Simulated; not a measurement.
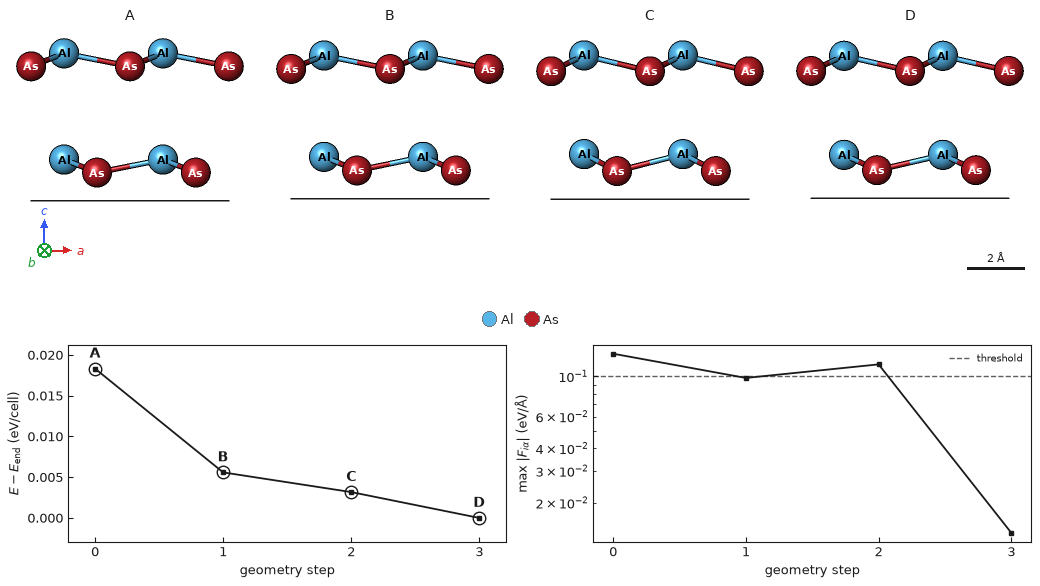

Frames of a constrained relaxation of a slab of composition AlAs, marked on the history of the run. The picture is a ball-and-stick view of the 2 × 2 repeat of the cell, outlined in the plane, without the vacuum, seen along the b axis.

Method: DFT PBE+D3(BJ), scalar-relativistic, plane waves, PAW; settings changed.

The input:
```yaml
crystal:
  lattice:
    - [4.0383929911, 0.0, 0.0]
    - [-2.0191964956, 3.4973509208, 0.0]
    - [0.0, 0.0, 34.4388368562]
  atoms:
    - { symbol: Al, position: [0.3333333333, 0.6666666667, 0.4520889742] }
    - { symbol: As, position: [0.6666666667, 0.3333333333, 0.4387404045] }
    - { symbol: Al, position: [0.3333333333, 0.6666666667, 0.5612595955] }
    - { symbol: As, position: [0.0, 0.0, 0.5479110258] }
  periodic: [true, true, false]
basis:
  ecutwfc: 420
  xc_grid: 1
kpoints:
  mp_grid: { grid: [12, 12, 1] }
hamiltonian:
  xc: pbe
  dispersion: d3bj
scf:
  occupations: { method: gaussian, width: 0.02 }
output:
  forces: true
  eigenvalues: true
  stress: true
relax:
  adjacent_minimum: "off"
  f_tol: 0.1
  max_steps: 50
  constraints: [{ sites: [0, 2], fix: xy }]
  max_displacement: 0.1
```

Launched with:
```bash
dft run input.yaml --threads 1 --pin off --max-ram 2560MiB --backend cpu --events-out ev --progress --plain --runs-dir out
```

What happens along the run?

The atom that moves furthest relative to the layer's centre is Al1 (0.17 Å along the normal (+c)). Largest moves by element: Al 0.17 Å, As 0.16 Å. The lattice vectors keep their values. Near-neighbour distances that change, for instance: Al1–As2 2.376 → 2.394 Å. The energy falls by 18.3 meV per cell of the calculation in 3 geometry steps. Largest force component: 0.13 eV/Å at the start, 0.014 eV/Å at the end. From step 0 to 1: Al1 moves most (0.10 Å), energy −12.7 meV per cell of the calculation. From step 1 to 2: Al1 moves most (0.10 Å), energy −2.4 meV per cell of the calculation. From step 2 to 3: As2 moves most (0.03 Å), energy −3.2 meV per cell of the calculation.

Cost: the run behind this (4 atoms in its input) took 26 s (wall time) on one thread of AMD EPYC 9R45 (Zen 5), with a peak memory of 0.64 GiB. The host was shared, so the time is rough. The program was a development build.
